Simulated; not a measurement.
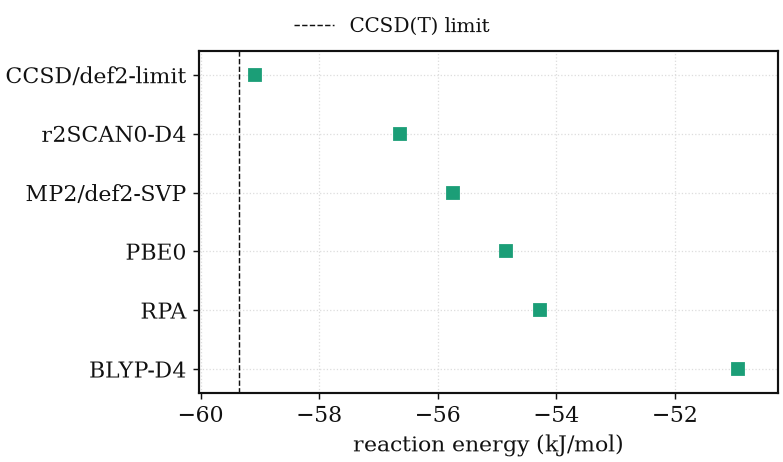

Electronic reaction energy of GeHCl ([Cl][GeH]) [singlet] + CH₃F₃SSi (CS[Si](F)(F)F) → CH₃ClGe ([CH3][Ge][Cl]) [singlet] + SiHSF₃ (F[Si](F)(F)S) (SMILES in brackets) at several levels (functionals in def2-TZVPP unless a basis is named), isolated molecules at PBE0-D4 triple-zeta geometries, minima by their frequencies, no zero-point or thermal terms. The line is frozen-core CCSD(T) at the basis limit (MP2 extrapolated from triple and quadruple zeta, plus CCSD(T) less MP2 in a smaller set). RPA holds a correlation term that converges slowly with the basis, so part of the distance to the limit is basis error. No dispersion term is added to PBE0. The distance of MP2/def2-SVP to the limit includes basis error.

> What do zero-point energy and temperature add?

Zero-point change −1.6 kJ/mol; at 298.15 K and 1 bar the CCSD(T) limit plus thermal terms gives an enthalpy of reaction of −60.6 and a free energy of −62.7 kJ/mol (harmonic PBE0-D4 modes, ideal gas).

> Which level comes closest to the line (CCSD(T) limit), and which misses most?

Closest CCSD/def2-limit (−59.1 kJ/mol), against −59.4 kJ/mol; farthest BLYP-D4 (−50.9 kJ/mol).

Caveats: no scalar relativity up to krypton; outer-core shells are correlated without core-valence functions, which makes the correlated values less sure.
